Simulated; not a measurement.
# Vibrational modes of PdTe₂

A single layer of PdTe₂ with a hexagonal cell, 3.1 Å from its lowest to its highest nuclei. The arrows show how the atoms move in three of the vibrations at the zone centre; half a period later all arrows turn round. Modes computed with LDA by linear response (a plane-wave cutoff of 420 eV and 15 × 15 × 1 k-points).

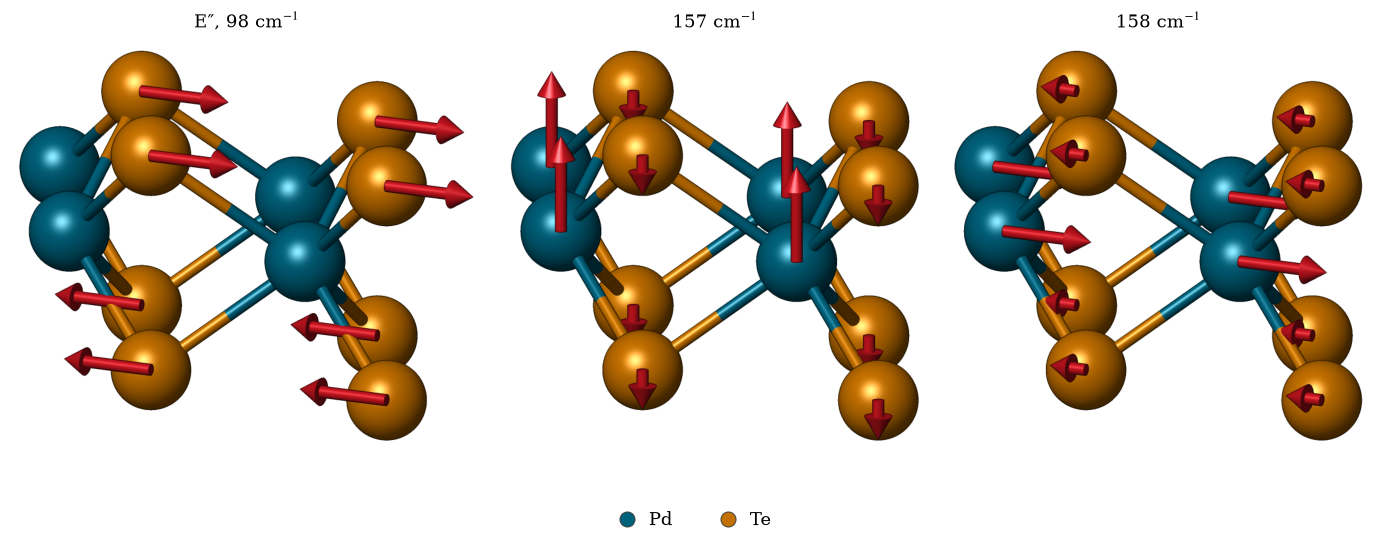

- The E″ mode at 98 cm⁻¹ is twofold, so the motion can also point elsewhere; in it only Te atoms move.
- The mode at 157 cm⁻¹: Pd has 71 % of the kinetic energy.
- The mode at 158 cm⁻¹ is twofold, so the motion can also point elsewhere; in it Pd has 71 % of the kinetic energy.

Run time: 3.4 min on 4 threads of Arm Neoverse V1, shared host (DFPT phonons, LDA, Te2Pd, 3 atoms, k-mesh 15×15×1, cutoff 420 eV).
